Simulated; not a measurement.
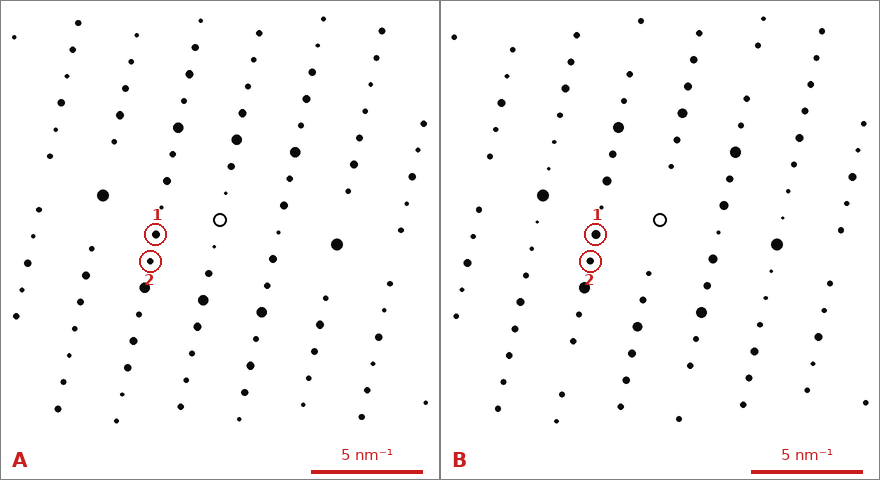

Kinematic electron diffraction patterns (120 kV, B = 0.5 Å², same scale) along [100] of the run's own cell, for the start and the end of one relaxation of Lu2CuGe3 with DFT, PAW plane waves, pbe. k mesh 9×9×4. The start is a generated model structure, and the relaxation ends in the nearest stationary point of its symmetry, not necessarily the ground state. Spot 1 is 0 -1 -1 and spot 2 is 0 -1 -2 in both.

Start structure:

```
CELL_PARAMETERS angstrom
3.71293 0.00000 0.00000
0.00000 3.71293 0.00000
0.00000 0.00000 8.13737
ATOMIC_POSITIONS crystal
Ge 0.50000 0.50000 0.00000
Cu 0.00000 0.00000 0.00000
Lu 0.00000 0.50000 0.73400
Lu 0.50000 0.00000 0.26600
Ge 0.00000 0.50000 0.38200
Ge 0.50000 0.00000 0.61800
```

**Which pattern belongs to the start structure, and which to the relaxed one?**

A is the start: its cell gives d(1) = 3.378 Å, d(2) = 2.743 Å and an angle of 17.9°. The spot positions hardly differ, so the intensities decide: those computed from the start structure match A, and B is the relaxed structure.

**Name reflections whose intensity changes strongly on relaxation.**

0 1 -6 fades out of sight; 0 0 3 goes from 61 to 12 % of the strongest spot; 0 2 -3 goes from 21 to 4.1 % of the strongest spot; 0 0 2 goes from 12 to 2 % of the strongest spot.

**Summarise the relaxation behind the change.**

The cell was held fixed; with the mean shift removed, the atoms moved by up to 0.29 Å relative to the cell; the space group stayed P-4m2 (No. 115); the free energy fell by 27 meV an atom.

The run behind this (6 atoms in its input) took 5.2 min on 2 threads of Arm Neoverse V2. The command was `dft run input.yaml --threads 2 --pin off --max-ram 3584MiB --backend cpu --events-out ev --progress --plain --runs-dir out`. The host was shared, and the program was a development build.
